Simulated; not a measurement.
## Molecular dynamics of C$_{2}$H$_{8}$O$_{3}$Si (part 1 of 4)

- system: C$_{2}$H$_{8}$O$_{3}$Si
- method: RKS PBE-D4/def2-SVP

It belongs to a series of runs on one base structure; here: dynamics from the start. Figures and captions count atoms from 1; the log counts them from 0 in places.

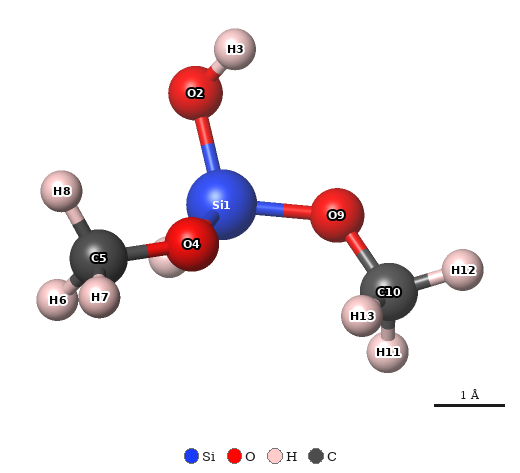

Fig. 1: The starting structure (ball-and-stick view, seen at a tilt; atoms are numbered from 1 in the order of the input). Bond lengths as drawn: C–H 1.11 to 1.12 Å, C–O 1.41 to 1.42 Å, H–O 0.97 Å, H–Si 1.50 Å and O–Si 1.66 to 1.67 Å.

## The input
```yaml
crystal:
  periodic: [false, false, false]
  atoms:
    - { symbol: Si, position_ang: [-0.39288, -0.444739, 0.314843] }
    - { symbol: O, position_ang: [0.008742, -0.505002, 1.928667] }
    - { symbol: H, position_ang: [0.172146, 0.365515, 2.333699] }
    - { symbol: O, position_ang: [0.883473, -0.060719, -0.698438] }
    - { symbol: C, position_ang: [1.973755, -0.92177, -0.962089] }
    - { symbol: H, position_ang: [1.645555, -1.947781, -1.250993] }
    - { symbol: H, position_ang: [2.563857, -0.504664, -1.804215] }
    - { symbol: H, position_ang: [2.649541, -1.017055, -0.081816] }
    - { symbol: O, position_ang: [-1.490967, 0.786913, 0.107872] }
    - { symbol: C, position_ang: [-1.820336, 1.393827, -1.129477] }
    - { symbol: H, position_ang: [-2.540637, 0.773217, -1.710473] }
    - { symbol: H, position_ang: [-2.30261, 2.372601, -0.926799] }
    - { symbol: H, position_ang: [-0.920657, 1.565851, -1.760113] }
    - { symbol: H, position_ang: [-0.901783, -1.813997, -0.007867] }
basis:
  gaussian: { orbitals: def2-SVP }
hamiltonian:
  xc: pbe
  dispersion: d4
md:
  timestep: 0.5
  n_steps: 150
  ensemble: nvt_nose_hoover
  temperature: 700.0
  initial_velocities: maxwell_boltzmann
  seed: 125172
```

Launched with:
```bash
dft run input.yaml --threads 4 --pin off --max-ram 5120MiB --backend cpu --events-out ev --progress --plain --runs-dir out
```

## The program's output
```
Engine: dft, aarch64-unknown-linux-gnu
Functional definition: PBE
  parameter kappa = 0.804
  parameter beta = 0.06672455060314922
  exchange = pbe_x(kappa = kappa, mu = beta*pi^2/3)
  correlation = pbe_c(beta = beta)
1405 factors; their error is unknown
mean field evaluation 1: about -16189.2956 eV, gradient 8.5e1 eV
mean field evaluation 2: about -16155.6192 eV, gradient 1.5e2 eV
mean field evaluation 4: about -16203.4153 eV, gradient 8.1e0 eV
mean field evaluation 8: about -16203.5506 eV, gradient 1.7e-1 eV
mean field evaluation 16: about -16203.4807 eV, gradient 6.7e-4 eV
mean field -16203.48073086 eV, -595.4669337453 hartree, gradient 7.0e-5 eV, S^2 0.000000; 0 other end points of the search recorded, 0 dependent functions left out
the calculation of the forces begins
reference -16203.48076904 eV, -595.4669351484 hartree; 29, 29 occupied and 99, 99 virtual orbitals, 1405 factors
md step     0: t =     0.00 fs  T =   700.0 K  F+E_penalty+E_count = -16203.75566654 eV  E_kin = 1.085784 eV  conserved = -16202.66988255 eV  (29 SCF iters)
these checks for a lower state are left out or cut short: starts, cluster_reference, orbital_swaps, neighbouring_geometries, increment
1405 factors; their error is unknown
mean field -16203.45595230 eV, -595.4660231499 hartree, gradient 1.3e-5 eV, S^2 0.000000; 0 other end points of the search recorded, 0 dependent functions left out
the calculation of the forces begins
reference -16203.45599038 eV, -595.4660245496 hartree; 29, 29 occupied and 99, 99 virtual orbitals, 1405 factors
md step     1: t =     0.50 fs  T =   684.3 K  F+E_penalty+E_count = -16203.73102069 eV  E_kin = 1.061429 eV  conserved = -16202.66959179 eV  (30 SCF iters, 3 dispersion substeps)
[... from here on the SCF iterations and repeated set-up lines of each step are left out, up to the last step ...]
md step     2: t =     1.00 fs  T =   641.9 K  F+E_penalty+E_count = -16203.66397271 eV  E_kin = 0.995736 eV  conserved = -16202.66823801 eV  (30 SCF iters, 3 dispersion substeps)
md step     3: t =     1.50 fs  T =   586.6 K  F+E_penalty+E_count = -16203.57625042 eV  E_kin = 0.909881 eV  conserved = -16202.66637669 eV  (30 SCF iters, 3 dispersion substeps)
md step     4: t =     2.00 fs  T =   536.1 K  F+E_penalty+E_count = -16203.49666655 eV  E_kin = 0.831618 eV  conserved = -16202.66506779 eV  (30 SCF iters, 3 dispersion substeps)
md step     5: t =     2.50 fs  T =   503.1 K  F+E_penalty+E_count = -16203.44537063 eV  E_kin = 0.780382 eV  conserved = -16202.66502817 eV  (30 SCF iters, 3 dispersion substeps)
md step     6: t =     3.00 fs  T =   488.3 K  F+E_penalty+E_count = -16203.42336904 eV  E_kin = 0.757448 eV  conserved = -16202.66599090 eV  (30 SCF iters, 3 dispersion substeps)
md step     7: t =     3.50 fs  T =   483.0 K  F+E_penalty+E_count = -16203.41618157 eV  E_kin = 0.749195 eV  conserved = -16202.66709668 eV  (30 SCF iters, 3 dispersion substeps)
md step     8: t =     4.00 fs  T =   476.3 K  F+E_penalty+E_count = -16203.40637925 eV  E_kin = 0.738834 eV  conserved = -16202.66770802 eV  (30 SCF iters, 3 dispersion substeps)
md step     9: t =     4.50 fs  T =   461.6 K  F+E_penalty+E_count = -16203.38351110 eV  E_kin = 0.716030 eV  conserved = -16202.66770544 eV  (30 SCF iters, 3 dispersion substeps)
md step    10: t =     5.00 fs  T =   438.1 K  F+E_penalty+E_count = -16203.34657196 eV  E_kin = 0.679589 eV  conserved = -16202.66727996 eV  (30 SCF iters, 3 dispersion substeps)
md step    11: t =     5.50 fs  T =   409.5 K  F+E_penalty+E_count = -16203.30148599 eV  E_kin = 0.635186 eV  conserved = -16202.66667671 eV  (30 SCF iters, 3 dispersion substeps)
md step    12: t =     6.00 fs  T =   381.5 K  F+E_penalty+E_count = -16203.25737991 eV  E_kin = 0.591764 eV  conserved = -16202.66608007 eV  (30 SCF iters, 3 dispersion substeps)
md step    13: t =     6.50 fs  T =   360.1 K  F+E_penalty+E_count = -16203.22355935 eV  E_kin = 0.558507 eV  conserved = -16202.66561175 eV  (31 SCF iters, 3 dispersion substeps)
md step    14: t =     7.00 fs  T =   349.9 K  F+E_penalty+E_count = -16203.20740370 eV  E_kin = 0.542702 eV  conserved = -16202.66536494 eV  (31 SCF iters, 3 dispersion substeps)
md step    15: t =     7.50 fs  T =   353.4 K  F+E_penalty+E_count = -16203.21275809 eV  E_kin = 0.548112 eV  conserved = -16202.66542648 eV  (31 SCF iters, 3 dispersion substeps)
md step    16: t =     8.00 fs  T =   369.8 K  F+E_penalty+E_count = -16203.23858682 eV  E_kin = 0.573655 eV  conserved = -16202.66584622 eV  (30 SCF iters, 3 dispersion substeps)
md step    17: t =     8.50 fs  T =   395.1 K  F+E_penalty+E_count = -16203.27837768 eV  E_kin = 0.612891 eV  conserved = -16202.66655721 eV  (31 SCF iters, 3 dispersion substeps)
md step    18: t =     9.00 fs  T =   422.5 K  F+E_penalty+E_count = -16203.32146298 eV  E_kin = 0.655417 eV  conserved = -16202.66729730 eV  (30 SCF iters, 3 dispersion substeps)
md step    19: t =     9.50 fs  T =   445.5 K  F+E_penalty+E_count = -16203.35718136 eV  E_kin = 0.690964 eV  conserved = -16202.66767403 eV  (29 SCF iters, 3 dispersion substeps)
md step    20: t =    10.00 fs  T =   460.9 K  F+E_penalty+E_count = -16203.38063943 eV  E_kin = 0.714861 eV  conserved = -16202.66746197 eV  (30 SCF iters, 3 dispersion substeps)
md step    21: t =    10.50 fs  T =   471.0 K  F+E_penalty+E_count = -16203.39559023 eV  E_kin = 0.730570 eV  conserved = -16202.66694963 eV  (30 SCF iters, 3 dispersion substeps)
md step    22: t =    11.00 fs  T =   480.4 K  F+E_penalty+E_count = -16203.40983218 eV  E_kin = 0.745224 eV  conserved = -16202.66680140 eV  (30 SCF iters, 3 dispersion substeps)
md step    23: t =    11.50 fs  T =   490.5 K  F+E_penalty+E_count = -16203.42562647 eV  E_kin = 0.760777 eV  conserved = -16202.66732373 eV  (30 SCF iters, 3 dispersion substeps)
md step    24: t =    12.00 fs  T =   496.5 K  F+E_penalty+E_count = -16203.43541800 eV  E_kin = 0.770145 eV  conserved = -16202.66804357 eV  (30 SCF iters, 3 dispersion substeps)
md step    25: t =    12.50 fs  T =   492.1 K  F+E_penalty+E_count = -16203.42851386 eV  E_kin = 0.763341 eV  conserved = -16202.66825261 eV  (31 SCF iters, 3 dispersion substeps)
md step    26: t =    13.00 fs  T =   475.1 K  F+E_penalty+E_count = -16203.40133111 eV  E_kin = 0.736984 eV  conserved = -16202.66774113 eV  (31 SCF iters, 3 dispersion substeps)
md step    27: t =    13.50 fs  T =   449.8 K  F+E_penalty+E_count = -16203.36085169 eV  E_kin = 0.697692 eV  conserved = -16202.66686464 eV  (31 SCF iters, 3 dispersion substeps)
md step    28: t =    14.00 fs  T =   424.0 K  F+E_penalty+E_count = -16203.31980084 eV  E_kin = 0.657688 eV  conserved = -16202.66612462 eV  (31 SCF iters, 3 dispersion substeps)
md step    29: t =    14.50 fs  T =   404.7 K  F+E_penalty+E_count = -16203.28926979 eV  E_kin = 0.627777 eV  conserved = -16202.66580855 eV  (31 SCF iters, 3 dispersion substeps)
md step    30: t =    15.00 fs  T =   395.1 K  F+E_penalty+E_count = -16203.27416349 eV  E_kin = 0.612869 eV  conserved = -16202.66591661 eV  (30 SCF iters, 3 dispersion substeps)
md step    31: t =    15.50 fs  T =   394.2 K  F+E_penalty+E_count = -16203.27286518 eV  E_kin = 0.611513 eV  conserved = -16202.66629045 eV  (31 SCF iters, 3 dispersion substeps)
md step    32: t =    16.00 fs  T =   398.4 K  F+E_penalty+E_count = -16203.27942127 eV  E_kin = 0.617916 eV  conserved = -16202.66677375 eV  (31 SCF iters, 3 dispersion substeps)
md step    33: t =    16.50 fs  T =   402.5 K  F+E_penalty+E_count = -16203.28595600 eV  E_kin = 0.624298 eV  conserved = -16202.66727489 eV  (30 SCF iters, 3 dispersion substeps)
md step    34: t =    17.00 fs  T =   401.4 K  F+E_penalty+E_count = -16203.28429594 eV  E_kin = 0.622545 eV  conserved = -16202.66773085 eV  (30 SCF iters, 3 dispersion substeps)
md step    35: t =    17.50 fs  T =   390.4 K  F+E_penalty+E_count = -16203.26729325 eV  E_kin = 0.605627 eV  conserved = -16202.66801645 eV  (30 SCF iters, 3 dispersion substeps)
md step    36: t =    18.00 fs  T =   367.4 K  F+E_penalty+E_count = -16203.23104614 eV  E_kin = 0.569866 eV  conserved = -16202.66789871 eV  (31 SCF iters, 3 dispersion substeps)
md step    37: t =    18.50 fs  T =   334.2 K  F+E_penalty+E_count = -16203.17850196 eV  E_kin = 0.518436 eV  conserved = -16202.66713856 eV  (31 SCF iters, 3 dispersion substeps)
md step    38: t =    19.00 fs  T =   299.3 K  F+E_penalty+E_count = -16203.12266902 eV  E_kin = 0.464280 eV  conserved = -16202.66579451 eV  (30 SCF iters, 3 dispersion substeps)
md step    39: t =    19.50 fs  T =   276.1 K  F+E_penalty+E_count = -16203.08498174 eV  E_kin = 0.428211 eV  conserved = -16202.66449150 eV  (31 SCF iters, 3 dispersion substeps)
md step    40: t =    20.00 fs  T =   276.8 K  F+E_penalty+E_count = -16203.08546455 eV  E_kin = 0.429363 eV  conserved = -16202.66413949 eV  (31 SCF iters, 3 dispersion substeps)
md step    41: t =    20.50 fs  T =   304.7 K  F+E_penalty+E_count = -16203.12934941 eV  E_kin = 0.472636 eV  conserved = -16202.66509754 eV  (31 SCF iters, 3 dispersion substeps)
md step    42: t =    21.00 fs  T =   350.7 K  F+E_penalty+E_count = -16203.20193795 eV  E_kin = 0.543950 eV  conserved = -16202.66677743 eV  (31 SCF iters, 3 dispersion substeps)
md step    43: t =    21.50 fs  T =   398.5 K  F+E_penalty+E_count = -16203.27712234 eV  E_kin = 0.618148 eV  conserved = -16202.66824241 eV  (31 SCF iters, 3 dispersion substeps)
md step    44: t =    22.00 fs  T =   433.4 K  F+E_penalty+E_count = -16203.33139303 eV  E_kin = 0.672258 eV  conserved = -16202.66894895 eV  (30 SCF iters, 3 dispersion substeps)
md step    45: t =    22.50 fs  T =   447.5 K  F+E_penalty+E_count = -16203.35264556 eV  E_kin = 0.694189 eV  conserved = -16202.66886202 eV  (30 SCF iters, 3 dispersion substeps)
md step    46: t =    23.00 fs  T =   441.1 K  F+E_penalty+E_count = -16203.34136741 eV  E_kin = 0.684188 eV  conserved = -16202.66819418 eV  (30 SCF iters, 3 dispersion substeps)
md step    47: t =    23.50 fs  T =   420.3 K  F+E_penalty+E_count = -16203.30758947 eV  E_kin = 0.651997 eV  conserved = -16202.66721192 eV  (30 SCF iters, 3 dispersion substeps)
md step    48: t =    24.00 fs  T =   394.9 K  F+E_penalty+E_count = -16203.26657255 eV  E_kin = 0.612573 eV  conserved = -16202.66620393 eV  (30 SCF iters, 3 dispersion substeps)
md step    49: t =    24.50 fs  T =   374.8 K  F+E_penalty+E_count = -16203.23405624 eV  E_kin = 0.581350 eV  conserved = -16202.66547626 eV  (30 SCF iters, 3 dispersion substeps)
md step    50: t =    25.00 fs  T =   367.1 K  F+E_penalty+E_count = -16203.22134257 eV  E_kin = 0.569381 eV  conserved = -16202.66529077 eV  (31 SCF iters, 3 dispersion substeps)
md step    51: t =    25.50 fs  T =   373.6 K  F+E_penalty+E_count = -16203.23127437 eV  E_kin = 0.579433 eV  conserved = -16202.66574398 eV  (31 SCF iters, 3 dispersion substeps)
md step    52: t =    26.00 fs  T =   389.8 K  F+E_penalty+E_count = -16203.25686020 eV  E_kin = 0.604682 eV  conserved = -16202.66668564 eV  (29 SCF iters, 3 dispersion substeps)
md step    53: t =    26.50 fs  T =   406.9 K  F+E_penalty+E_count = -16203.28373931 eV  E_kin = 0.631161 eV  conserved = -16202.66773145 eV  (30 SCF iters, 3 dispersion substeps)
md step    54: t =    27.00 fs  T =   415.0 K  F+E_penalty+E_count = -16203.29625938 eV  E_kin = 0.643725 eV  conserved = -16202.66836755 eV  (30 SCF iters, 3 dispersion substeps)
md step    55: t =    27.50 fs  T =   408.6 K  F+E_penalty+E_count = -16203.28538862 eV  E_kin = 0.633744 eV  conserved = -16202.66817354 eV  (30 SCF iters, 3 dispersion substeps)
md step    56: t =    28.00 fs  T =   390.0 K  F+E_penalty+E_count = -16203.25482514 eV  E_kin = 0.604870 eV  conserved = -16202.66717192 eV  (30 SCF iters, 3 dispersion substeps)
md step    57: t =    28.50 fs  T =   368.8 K  F+E_penalty+E_count = -16203.22014006 eV  E_kin = 0.571994 eV  conserved = -16202.66603075 eV  (30 SCF iters, 3 dispersion substeps)
md step    58: t =    29.00 fs  T =   355.6 K  F+E_penalty+E_count = -16203.19861815 eV  E_kin = 0.551538 eV  conserved = -16202.66561638 eV  (30 SCF iters, 3 dispersion substeps)
md step    59: t =    29.50 fs  T =   354.4 K  F+E_penalty+E_count = -16203.19668498 eV  E_kin = 0.549753 eV  conserved = -16202.66612142 eV  (31 SCF iters, 3 dispersion substeps)
md step    60: t =    30.00 fs  T =   361.0 K  F+E_penalty+E_count = -16203.20704062 eV  E_kin = 0.560005 eV  conserved = -16202.66689672 eV  (31 SCF iters, 3 dispersion substeps)
md step    61: t =    30.50 fs  T =   368.2 K  F+E_penalty+E_count = -16203.21778442 eV  E_kin = 0.571106 eV  conserved = -16202.66723995 eV  (31 SCF iters, 3 dispersion substeps)
md step    62: t =    31.00 fs  T =   372.0 K  F+E_penalty+E_count = -16203.22281275 eV  E_kin = 0.577080 eV  conserved = -16202.66701958 eV  (31 SCF iters, 3 dispersion substeps)
md step    63: t =    31.50 fs  T =   373.8 K  F+E_penalty+E_count = -16203.22433969 eV  E_kin = 0.579809 eV  conserved = -16202.66656269 eV  (31 SCF iters, 3 dispersion substeps)
md step    64: t =    32.00 fs  T =   377.2 K  F+E_penalty+E_count = -16203.22851495 eV  E_kin = 0.585071 eV  conserved = -16202.66624076 eV  (31 SCF iters, 3 dispersion substeps)
md step    65: t =    32.50 fs  T =   385.1 K  F+E_penalty+E_count = -16203.23990526 eV  E_kin = 0.597261 eV  conserved = -16202.66623254 eV  (31 SCF iters, 3 dispersion substeps)
md step    66: t =    33.00 fs  T =   397.5 K  F+E_penalty+E_count = -16203.25861687 eV  E_kin = 0.616525 eV  conserved = -16202.66650677 eV  (30 SCF iters, 3 dispersion substeps)
md step    67: t =    33.50 fs  T =   411.9 K  F+E_penalty+E_count = -16203.28055376 eV  E_kin = 0.638921 eV  conserved = -16202.66691854 eV  (30 SCF iters, 3 dispersion substeps)
md step    68: t =    34.00 fs  T =   424.5 K  F+E_penalty+E_count = -16203.29949648 eV  E_kin = 0.658381 eV  conserved = -16202.66731445 eV  (30 SCF iters, 3 dispersion substeps)
md step    69: t =    34.50 fs  T =   431.3 K  F+E_penalty+E_count = -16203.30945116 eV  E_kin = 0.669009 eV  conserved = -16202.66759060 eV  (30 SCF iters, 3 dispersion substeps)
md step    70: t =    35.00 fs  T =   429.9 K  F+E_penalty+E_count = -16203.30634231 eV  E_kin = 0.666765 eV  conserved = -16202.66769560 eV  (30 SCF iters, 3 dispersion substeps)
md step    71: t =    35.50 fs  T =   419.4 K  F+E_penalty+E_count = -16203.28897409 eV  E_kin = 0.650476 eV  conserved = -16202.66758580 eV  (30 SCF iters, 3 dispersion substeps)
md step    72: t =    36.00 fs  T =   401.5 K  F+E_penalty+E_count = -16203.25986542 eV  E_kin = 0.622727 eV  conserved = -16202.66717796 eV  (31 SCF iters, 3 dispersion substeps)
md step    73: t =    36.50 fs  T =   381.0 K  F+E_penalty+E_count = -16203.22642691 eV  E_kin = 0.590961 eV  conserved = -16202.66642710 eV  (31 SCF iters, 3 dispersion substeps)
md step    74: t =    37.00 fs  T =   365.8 K  F+E_penalty+E_count = -16203.20112904 eV  E_kin = 0.567410 eV  conserved = -16202.66557421 eV  (31 SCF iters, 3 dispersion substeps)
md step    75: t =    37.50 fs  T =   364.1 K  F+E_penalty+E_count = -16203.19725416 eV  E_kin = 0.564759 eV  conserved = -16202.66523894 eV  (30 SCF iters, 3 dispersion substeps)
md step    76: t =    38.00 fs  T =   378.7 K  F+E_penalty+E_count = -16203.21961045 eV  E_kin = 0.587371 eV  conserved = -16202.66590295 eV  (30 SCF iters, 3 dispersion substeps)
md step    77: t =    38.50 fs  T =   403.1 K  F+E_penalty+E_count = -16203.25782765 eV  E_kin = 0.625233 eV  conserved = -16202.66724078 eV  (31 SCF iters, 3 dispersion substeps)
md step    78: t =    39.00 fs  T =   424.6 K  F+E_penalty+E_count = -16203.29125296 eV  E_kin = 0.658621 eV  conserved = -16202.66833392 eV  (31 SCF iters, 3 dispersion substeps)
md step    79: t =    39.50 fs  T =   432.4 K  F+E_penalty+E_count = -16203.30241154 eV  E_kin = 0.670684 eV  conserved = -16202.66853737 eV  (30 SCF iters, 3 dispersion substeps)
md step    80: t =    40.00 fs  T =   423.6 K  F+E_penalty+E_count = -16203.28694846 eV  E_kin = 0.656995 eV  conserved = -16202.66788406 eV  (30 SCF iters, 3 dispersion substeps)
md step    81: t =    40.50 fs  T =   403.6 K  F+E_penalty+E_count = -16203.25380509 eV  E_kin = 0.626019 eV  conserved = -16202.66681380 eV  (30 SCF iters, 3 dispersion substeps)
md step    82: t =    41.00 fs  T =   382.4 K  F+E_penalty+E_count = -16203.21891418 eV  E_kin = 0.593210 eV  conserved = -16202.66579016 eV  (31 SCF iters, 3 dispersion substeps)
md step    83: t =    41.50 fs  T =   370.1 K  F+E_penalty+E_count = -16203.19802987 eV  E_kin = 0.574026 eV  conserved = -16202.66511617 eV  (31 SCF iters, 3 dispersion substeps)
md step    84: t =    42.00 fs  T =   373.3 K  F+E_penalty+E_count = -16203.20175611 eV  E_kin = 0.578981 eV  conserved = -16202.66491686 eV  (31 SCF iters, 3 dispersion substeps)
md step    85: t =    42.50 fs  T =   394.1 K  F+E_penalty+E_count = -16203.23331345 eV  E_kin = 0.611346 eV  conserved = -16202.66518745 eV  (31 SCF iters, 3 dispersion substeps)
md step    86: t =    43.00 fs  T =   430.0 K  F+E_penalty+E_count = -16203.28842683 eV  E_kin = 0.666966 eV  conserved = -16202.66585471 eV  (30 SCF iters, 3 dispersion substeps)
md step    87: t =    43.50 fs  T =   474.1 K  F+E_penalty+E_count = -16203.35645826 eV  E_kin = 0.735346 eV  conserved = -16202.66680900 eV  (30 SCF iters, 3 dispersion substeps)
```

Cost: the PBE-D4/def2-SVP dynamics run behind this (14 atoms in its input) took 3.6 min on 4 threads of Arm Neoverse V1, with a peak memory of 0.17 GiB. The host was shared, and the program was a development build.
